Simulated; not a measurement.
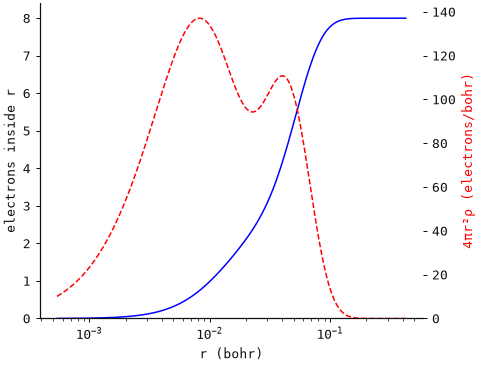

The Np⁸⁵⁺ ion in the configuration [He] 2s2 2p4 (2p1/2: 2, 2p3/2: 2). All numbers are computed, not measured: Dirac Kohn-Sham, PBE, spin-unpolarised, spherical densities, finite nucleus (the in-house radial solver).

The plot shows the number of electrons inside radius r (solid) and the radial density 4πr²ρ (dashed).

Question: Read the plot.

Answer: The count levels off at 8 electrons. Half of them lie within 0.0386 bohr, 90 % within 0.0776 bohr and 99 % within 0.117 bohr. The radial density has a minimum at 0.0228 bohr, where the count stands at 2.4; this parts the shells that the density resolves.

The run behind this needed 0.04 s of wall time on one thread (processor not recorded).
